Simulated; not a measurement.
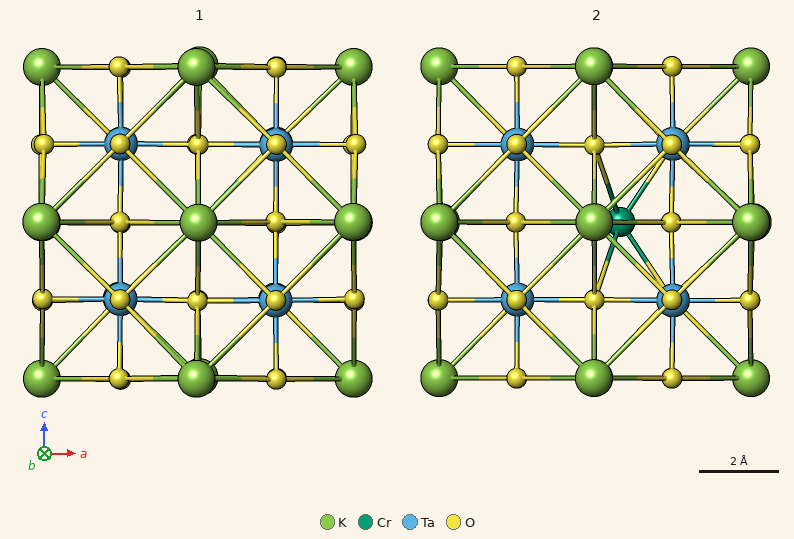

Two geometries of a defect cell of composition K7CrTa8O24, drawn at one scale. One is the start of a relaxation, the other its converged end. Style: ball-and-stick. Shown: the atoms within 5.8 Å of the atom that moves most (axes of the cell of the calculation (origin shifted)), along the b axis.

Level of theory: DFT, PBEsol, PAW, plane waves. (plane-wave cutoff 420 eV; k-point mesh 1 × 1 × 1; mesh shifted by (0.25, 0.25, 0.25); collinear spin; atoms relaxed in a fixed cell; force threshold 0.03 eV/Å; at most 80 steps)

> Which geometry has the lower energy?

Structure 2 is the relaxed one. The Cr atom moves most: 0.63 Å along +a. By element the largest moves are Cr 0.63 Å, O 0.08 Å, K 0.06 Å, Ta 0.04 Å. The lattice vectors keep their values. Among the contacts that change: Cr–K 3.964 → 3.383 Å, Cr–O 2.810 → 3.344 Å, Cr–O 2.817 → 3.330 Å, Cr–O 2.855 → 3.351 Å. Among the angles between lasting bonds that change: K–O–Ta 91.6° → 87.8°, O–Ta–O 87.4° → 91.1°, O–Ta–O 90.6° → 87.0°. The energy falls by 0.403 eV per cell of the calculation in 9 geometry steps. Largest force component: 1.1 eV/Å at the start, 0.027 eV/Å at the end. The run took 78 s on 7 threads of Arm Neoverse-V2, peak memory 1.6 GiB.

Limits of the set-up: the periodic images lie only 8.0 Å apart, so the values are limited by the cell's size.
